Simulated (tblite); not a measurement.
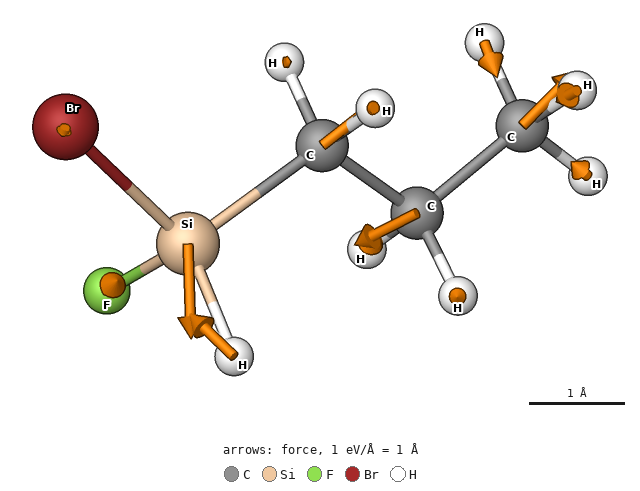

Starting geometry of C$_{3}$H$_{8}$BrFSi with the computed forces as orange arrows. A ball-and-stick model, seen at a tilt.

Method: GFN2-xTB geometry optimisation, gas phase in tblite. 

> Is this structure relaxed? If not, where do the atoms go?

It isn't relaxed: the largest force vector, on the Si atom, is 1.02 eV/Å. The final displacements follow the starting forces only in part (cosine between the two patterns 0.39). The atom that moves furthest after the best rigid fit is an H atom (0.11 Å). Largest moves by element: H 0.11 Å, Br 0.09 Å, C 0.06 Å, Si 0.05 Å, F 0.04 Å. Near-neighbour distances that change, for instance: H–Si 1.486 → 1.446 Å, C–Si 1.858 → 1.885 Å, C–C 1.508 → 1.523 Å, F–Si 1.621 → 1.605 Å. Among the angles between lasting bonds that change: C–Si–H 111.4° → 118.2°, F–Si–Br 109.2° → 105.2°, F–Si–H 109.1° → 105.4°. After 39 geometry steps the energy has fallen by 1.98 kcal/mol.

The GFN2-xTB geometry optimisation behind this (14 atoms in its input) took 0.43 s (wall time) on one thread of Arm Neoverse N1, with a peak memory of 0.18 GiB. The host was shared with other jobs, which can slow a run.
